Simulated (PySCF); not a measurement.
## Electronic structure of C$_{2}$H$_{10}$N$_{2}$OSi$_{2}$ (SMILES N[SiH2]C(=O)NC[SiH3]) in real space

```json
{"atom": "N", "x (Å)": "-2.8800", "y (Å)": "0.9510", "z (Å)": "0.7232"}
{"atom": "Si", "x (Å)": "-2.2818", "y (Å)": "-0.5180", "z (Å)": "0.0962"}
{"atom": "C", "x (Å)": "-0.4080", "y (Å)": "-0.1670", "z (Å)": "-0.0145"}
{"atom": "O", "x (Å)": "-0.0133", "y (Å)": "1.0041", "z (Å)": "-0.0207"}
{"atom": "N", "x (Å)": "0.4625", "y (Å)": "-1.1619", "z (Å)": "-0.1050"}
{"atom": "C", "x (Å)": "1.8758", "y (Å)": "-0.8903", "z (Å)": "-0.2099"}
{"atom": "Si", "x (Å)": "2.2411", "y (Å)": "0.9987", "z (Å)": "-0.1777"}
{"atom": "H", "x (Å)": "-3.8590", "y (Å)": "1.1781", "z (Å)": "0.7484"}
{"atom": "H", "x (Å)": "-2.3045", "y (Å)": "1.7742", "z (Å)": "0.6280"}
{"atom": "H", "x (Å)": "-2.5338", "y (Å)": "-1.6098", "z (Å)": "1.0413"}
{"atom": "H", "x (Å)": "-2.7386", "y (Å)": "-0.9265", "z (Å)": "-1.2408"}
{"atom": "H", "x (Å)": "0.1382", "y (Å)": "-2.1166", "z (Å)": "-0.0945"}
{"atom": "H", "x (Å)": "2.2518", "y (Å)": "-1.3289", "z (Å)": "-1.1367"}
{"atom": "H", "x (Å)": "2.3929", "y (Å)": "-1.3853", "z (Å)": "0.6144"}
{"atom": "H", "x (Å)": "1.8703", "y (Å)": "1.6781", "z (Å)": "-1.4142"}
{"atom": "H", "x (Å)": "3.7306", "y (Å)": "0.9298", "z (Å)": "-0.2846"}
{"atom": "H", "x (Å)": "2.0489", "y (Å)": "1.6022", "z (Å)": "1.1361"}
```

Geometry: GFN2-xTB.

All numbers below come from PySCF, PBE0/pcSseg-1, SCF density, gas phase, non-relativistic.

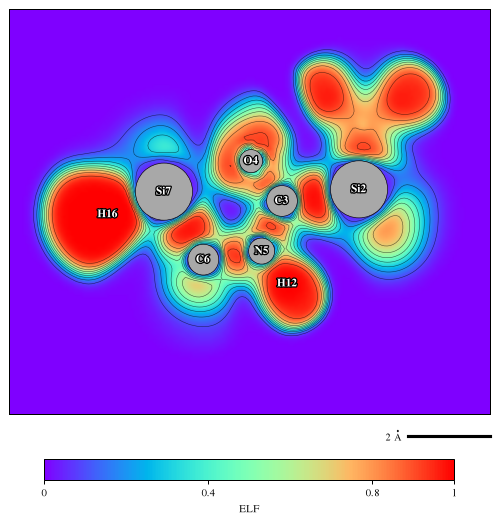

Figure 1. ELF on the plane of atoms N5, C6 and Si7. Grey discs cover the atomic cores.

Interpret the plot.

Answer. The plane passes through Si, C, O, N and H nuclei. C–O (1.24 Å): the ELF peaks at about 0.85 between the atoms (a polar covalent bond). C–N (1.33 Å): the ELF peaks at about 0.90 between the atoms; a covalent bond. C–Si (1.91 Å): the ELF peaks at about 1 between the atoms, as expected for localised, covalent bonding. N–H (1.01 Å): the ELF climbs to about 1 towards the hydrogen, as it does in any bond to H; an ordinary covalent bond to hydrogen. C–N (1.44 Å): the ELF peaks at about 0.95 between the atoms: a covalent bond. The ELF also peaks beside O4, away from the bonds: lone-pair regions.

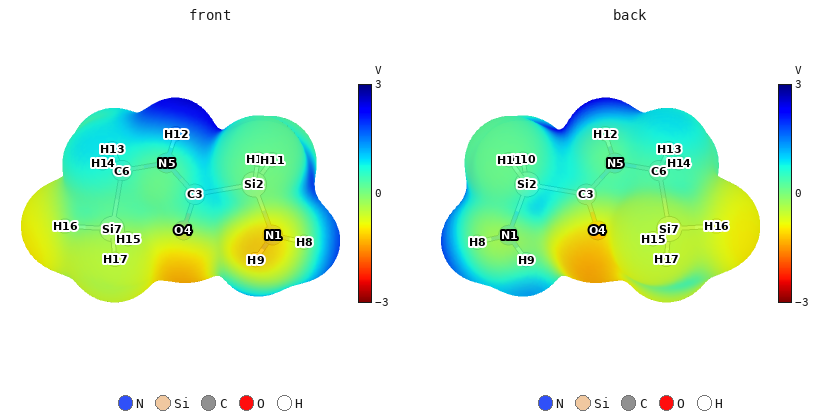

Figure 2. The electrostatic potential painted on the density surface at 0.002 e/bohr³, seen from the front and from behind; the colour scale runs from red (negative) to blue (positive).

Describe the electrostatic potential map.

Answer. The most negative region (about −1.4 V, or −32 kcal/mol for a unit charge) lies over O4, the most positive (about +2.4 V, or +55 kcal/mol for a unit charge) over H12. O4 is a likely acceptor of a hydrogen bond.

The PBE0/pcSseg-1 NMR shielding run behind this (17 atoms in its input) took 86 s of wall time on one thread of Intel Xeon at 2.5 GHz, with a peak memory of 0.82 GiB. The host was shared with other jobs.
